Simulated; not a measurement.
**Li2GeN: what a guessed cell relaxes into**

Aim: relax a trial structure of Li2GeN and see where it ends.

Program: an electronic-structure code. Level of theory: DFT PBE, scalar-relativistic, plane waves, PAW. These are calculated values, not measurements.

## 1. Starting point

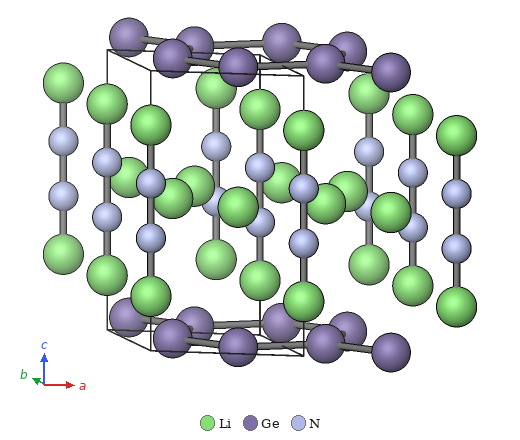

Start, viewed slightly off an axis; lithium green, germanium purple, nitrogen light blue. 2×2×1 cells are drawn. Atoms on the faces are drawn again on the opposite ones.

Structure file:

```
CELL_PARAMETERS angstrom
4.21895 0.00000 0.00000
-2.10947 3.65372 0.00000
0.00000 0.00000 7.57890
ATOMIC_POSITIONS crystal
Li 0.33333 0.66667 0.50000
Li 0.66667 0.33333 0.50000
Li 0.00000 0.00000 0.19440
Li 0.00000 0.00000 0.80560
Ge 0.33333 0.66667 0.00000
Ge 0.66667 0.33333 0.00000
N 0.00000 0.00000 0.59795
N 0.00000 0.00000 0.40205
```

Recipe of the guess: random cell by space group and Wyckoff sites (P6/mmm, No. 191). Lengths come from tabulated atomic sizes and are only a guess.

## 2. A first look at the guess

input.yaml reads:

```yaml
crystal:
  lattice:
    - [4.21894999, 0.0, 0.0]
    - [-2.10947499, 3.65371787, 0.0]
    - [0.0, 0.0, 7.57890038]
  atoms:
    - { symbol: Li, position: [0.33333333, 0.66666667, 0.5] }
    - { symbol: Li, position: [0.66666667, 0.33333333, 0.5] }
    - { symbol: Li, position: [0.0, 0.0, 0.19439605] }
    - { symbol: Li, position: [0.0, 0.0, 0.80560395] }
    - { symbol: Ge, position: [0.33333333, 0.66666667, 0.0] }
    - { symbol: Ge, position: [0.66666667, 0.33333333, 0.0] }
    - { symbol: "N", position: [0.0, 0.0, 0.59794921] }
    - { symbol: "N", position: [0.0, 0.0, 0.40205079] }
basis:
  ecutwfc: 420
kpoints:
  mp_grid: { grid: [6, 6, 2] }
hamiltonian:
  xc: pbe
scf:
  occupations: { method: gaussian, width: 0.1 }
  lower_state_search: "off"
output:
  forces: true
  stress: true
  eigenvalues: true
```

On the command line:

```bash
> dft run input.yaml --threads 1 --pin off --max-ram 2560MiB --backend cpu --events-out ev --progress --plain --runs-dir out
```

Further runs follow: coarse relaxation; final relaxation.

Q: Predict the outcome of this session. Wanted: conventional cell; volume; energy over the elements; gap on the mesh.

**Answer**, as computed:

| quantity | value |
| --- | --- |
| symmetry at the end (tolerance 0.05 Å) | space group P6/mmm (No. 191) |
| conventional cell | a = 4.047 Å, b = 4.047 Å, c = 9.006 Å, α = 90.00°, β = 90.00°, γ = 120.00° |
| volume | 15.97 Å³/atom |
| energy over the elements (uncorrected; H, N, O, F and Cl as molecules) | +0.05 eV/atom |
| gap on the mesh | none (metal) |

The space group P6/mmm (No. 191) is kept, and the volume per atom grows by 9.4 % from the first guess. With a positive formation energy it can't be a ground state. No finished test with a distortion of lower symmetry is shown, so the end may be a saddle point.

Wall times with 8 atoms in the input, where recorded: PBE single point, 7.8 s; PBE cell relaxation (2 runs), 86 s to 2.4 min each. They ran on one thread of Intel Xeon at 2.5 GHz (Skylake/Cascade Lake). The times give a sense of scale, and aren't a controlled comparison. The hosts were shared, and the program was a development build.
